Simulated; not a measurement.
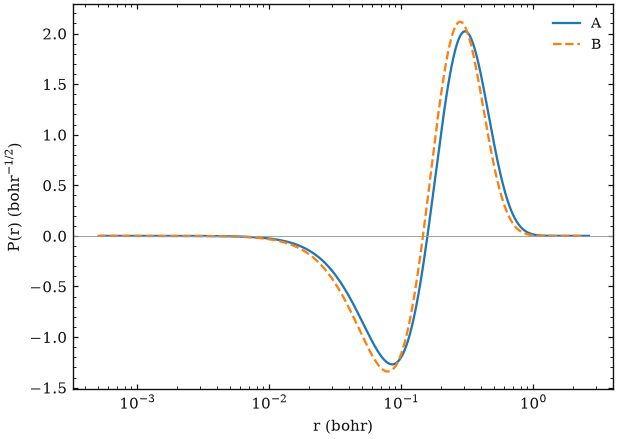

Two nuclei with the same 59 electrons, [Xe] 4f3 6s2 (4f5/2: 3), were computed: Am³⁶⁺; Md⁴²⁺. Theory: Dirac Kohn-Sham, PBE, spin-unpolarised, spherical densities, finite nucleus (computed with the in-house radial solver).

The plot shows P(r) = r R(r) of the 4d5/2 orbital in both runs (large components where relativistic).

Q: Assign A and B.

Answer: A is Am³⁶⁺ (⟨r⟩ = 0.318 bohr, eigenvalue −2139 eV); B is Md⁴²⁺ (⟨r⟩ = 0.291 bohr, eigenvalue −2699 eV). The larger nuclear charge pulls the orbital in.

Two timed runs behind this took 0.14 s of wall time each, on one thread (processor not recorded).
